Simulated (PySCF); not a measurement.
# Run report: C$_{5}$H$_{4}$F$_{2}$O$_{2}$, excited-state calculation

- system: C$_{5}$H$_{4}$F$_{2}$O$_{2}$, SMILES O=C1CC=C1OC(F)F
- method: TDDFT PBE0/def2-SVPD, vertical, gas phase, core orbitals frozen in the response (PySCF 2.14.0)

The geometry comes from this level: GFN2-xTB.

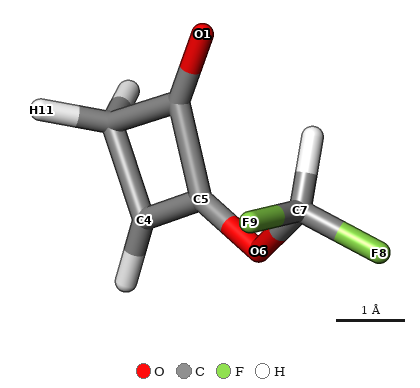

**Figure 1.** The input geometry (stick view, seen at a tilt; atoms are numbered from 1 in the order of the input). Bond lengths as drawn: C–C 1.34 to 1.54 Å, C–F 1.34 to 1.35 Å, C–H 1.07 to 1.10 Å and C–O 1.20 to 1.36 Å.

Input
```
{"job": {"kind": "uv", "xc": "PBE0", "basis": "def2-SVPD", "nstates": 6, "ntriplets": 2}, "charge": 0, "multiplicity": 1}
O     -0.701005     1.752274    -0.541895
C     -0.845489     0.638702    -0.132757
C     -2.046251    -0.300053     0.094371
C     -0.992032    -1.292029     0.545181
C      0.037942    -0.451819     0.348343
O      1.382349    -0.595915     0.515252
C      2.144383     0.524863     0.373384
F      3.363772     0.146817    -0.029696
F      2.312670     1.135081     1.569729
H     -2.595212    -0.558759    -0.809612
H     -2.744272     0.034654     0.859540
H     -1.067270    -2.304926     0.888513
H      1.746028     1.271594    -0.333859
```

The first line tells a small driver script what to run in PySCF; the rest is the geometry in Å.

Launch command:
```bash
OMP_NUM_THREADS=1 python <driver script> task.json out
```

The program's output
```
coarse grid: 12256 points
cycle   1  E = -541.7818404019  dE =  1.766e+00  |g| = 1.036e+00  |ddm| = 5.815e+00
cycle   2  E = -541.2870575161  dE =  4.948e-01  |g| = 1.925e+00  |ddm| = 3.887e+00
cycle   3  E = -541.9671436273  dE = -6.801e-01  |g| = 3.003e-01  |ddm| = 3.026e+00
cycle   4  E = -541.9844167552  dE = -1.727e-02  |g| = 8.703e-02  |ddm| = 4.849e-01
cycle   5  E = -541.9856891925  dE = -1.272e-03  |g| = 2.955e-02  |ddm| = 1.599e-01
cycle   6  E = -541.9858807953  dE = -1.916e-04  |g| = 9.549e-03  |ddm| = 5.495e-02
cycle   7  E = -541.9859006019  dE = -1.981e-05  |g| = 2.861e-03  |ddm| = 1.832e-02
cycle   8  E = -541.9859023019  dE = -1.700e-06  |g| = 5.856e-04  |ddm| = 4.914e-03
final grid: 123152 points
cycle   9  E = -542.0733130605  dE = -1.607e-05  |g| = 1.447e-02  |ddm| = 1.280e-01
cycle  10  E = -542.0731961421  dE =  1.169e-04  |g| = 2.825e-02  |ddm| = 4.996e-02
cycle  11  E = -542.0733524636  dE = -1.563e-04  |g| = 2.859e-03  |ddm| = 3.532e-02
cycle  12  E = -542.0733540254  dE = -1.562e-06  |g| = 2.901e-04  |ddm| = 3.888e-03
cycle  13  E = -542.0733540392  dE = -1.380e-08  |g| = 1.317e-04  |ddm| = 6.479e-04
cycle  14  E = -542.0733540429  dE = -3.665e-09  |g| = 4.149e-05  |ddm| = 2.326e-04
cycle  15  E = -542.0733540432  dE = -2.701e-10  |g| = 1.277e-05  |ddm| = 5.105e-05
```

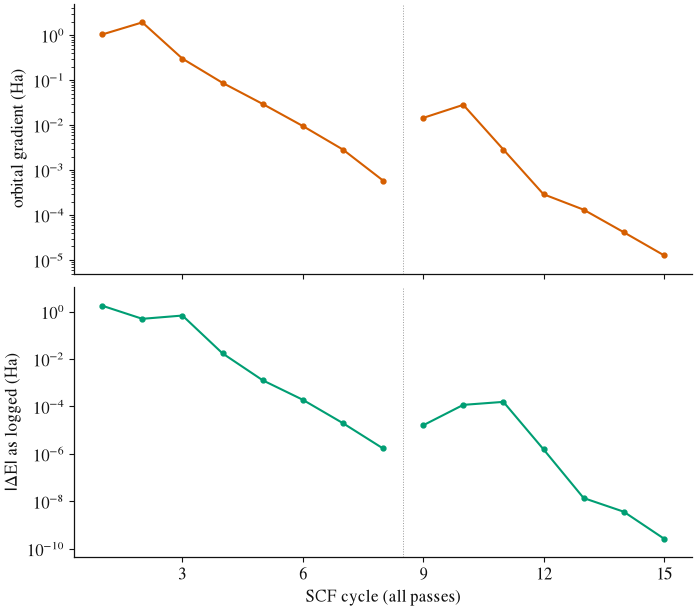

**Figure 2.** Convergence of the self-consistent field: orbital gradient and size of the energy change against the SCF cycle. The dotted line marks the change from a coarse to the final integration grid. The first 8 cycles use a coarse grid, the final grid takes over at cycle 9, and the field converges after 15 cycles in all.

```
converged SCF energy = -542.0733540432

Static polarisability (au): isotropic 65.828, principal 47.238 67.150 83.097

Singlet excitations
state   eV       nm        f      main configurations
  1   4.0311    307.6   0.00024   H-1->L 0.59, H->L 0.39
  2   5.2183    237.6   0.10199   H->L 0.58, H-1->L 0.38
  3   7.3097    169.6   0.00155   H-1->L+3 0.21, H-1->L+2 0.19, H->L+2 0.18
  4   7.4152    167.2   0.00223   H-4->L 0.43, H->L+1 0.39, H-2->L 0.12
  5   7.4499    166.4   0.00061   H->L+1 0.50, H-4->L 0.33
  6   7.5655    163.9   0.00916   H-1->L+1 0.78

Triplet excitations (Tamm-Dancoff, eV): 3.3560 3.5500
```

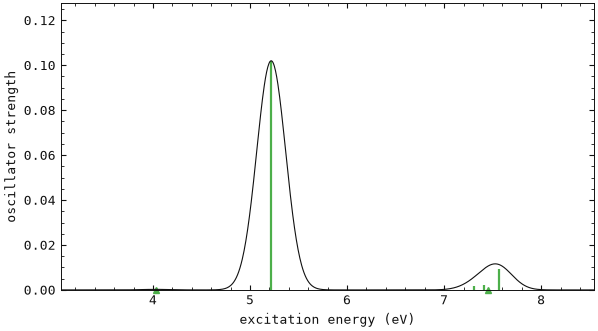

**Figure 3.** Computed excitations as sticks (degenerate states added up, dark ones marked on the axis), with a Gaussian envelope of 0.35 eV full width at half maximum, scaled to the tallest. Of the 6 states the lowest lies at 4.03 eV (f = 0.000); the strongest line is at 5.22 eV, or 238 nm (f = 0.102).

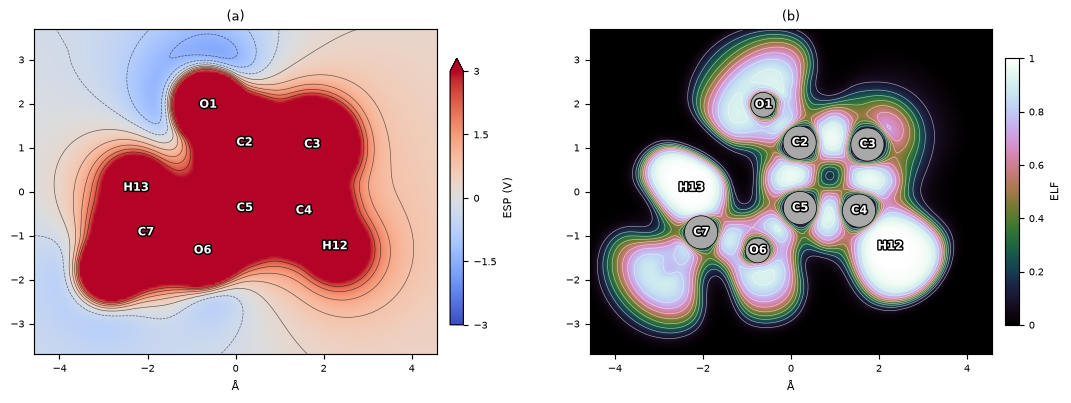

**Figure 4.** (a) molecular electrostatic potential; (b) ELF on the plane of atoms C2, C5 and O6. Grey discs, where drawn, cover atomic cores. The section cuts through O, C and H sites. C–O (1.20 Å): the ELF peaks at about 0.90 between the atoms; a double or triple bond. C–C (1.34 Å): the ELF peaks at about 0.90 between the atoms (a multiple bond by its length, whose ELF region spreads away from the axis). C–O (1.36 Å): the ELF peaks at about 0.90 between the atoms, which marks a polar covalent bond.

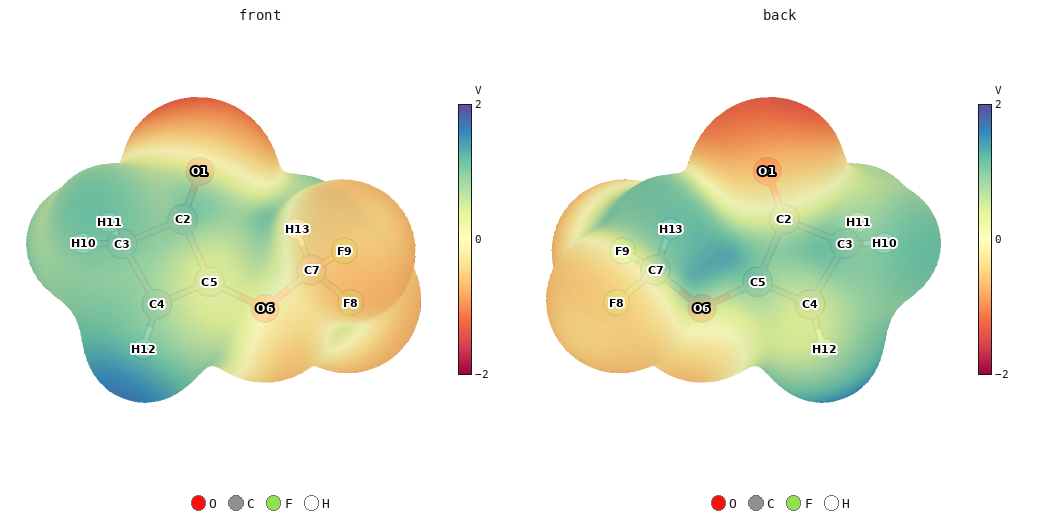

**Figure 5.** The electrostatic potential painted on the density surface at 0.002 e/bohr³, seen at a tilt and from behind; the colour scale runs from red (negative) to blue (positive).

Results in brief

```json
{"quantity": "outcome", "value": "converged"}
{"quantity": "total energy", "value": "−542.073354 hartree"}
{"quantity": "HOMO", "value": "−8.02 eV"}
{"quantity": "LUMO", "value": "−2.07 eV"}
{"quantity": "dipole moment", "value": "3.61 D"}
{"quantity": "mean polarisability", "value": "65.83 a.u."}
{"quantity": "lowest singlet excitation", "value": "4.03 eV"}
{"quantity": "hardware", "value": "1 CPU thread, shared host"}
{"quantity": "wall time", "value": "34 s"}
{"quantity": "peak memory", "value": "0.89 GiB"}
```

Hardware used: one thread of Arm Neoverse V2. The machine was shared with other jobs.
